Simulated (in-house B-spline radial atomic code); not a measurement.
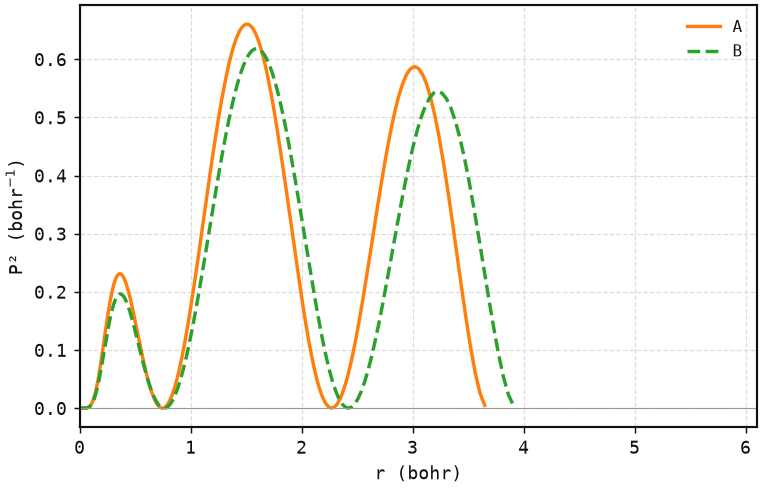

The neutral tungsten atom in [Xe] 4f14 5d3 6s2 6f1 was computed in two surroundings: the hard spherical wall at 3.69 bohr; the hard spherical wall at 3.95 bohr. Level of theory: scalar-relativistic (spin-free one-electron X2C) PBE, spherical fractional occupations, Fermi nucleus, hard spherical wall, basis-set limit. Computed with an in-house B-spline radial code. Radial functions and radii carry no picture-change correction.

The plot shows P² of the 6f orbital in both runs.

**Which curve belongs to which run?**

A is the hard spherical wall at 3.69 bohr (⟨r⟩ = 2.04 bohr, eigenvalue 77.9 eV); B is the hard spherical wall at 3.95 bohr (⟨r⟩ = 2.18 bohr, eigenvalue 67.1 eV). The tighter surroundings squeeze the orbital.

Two timed runs behind this took 0.1 s of wall time each, on one thread (processor not recorded).
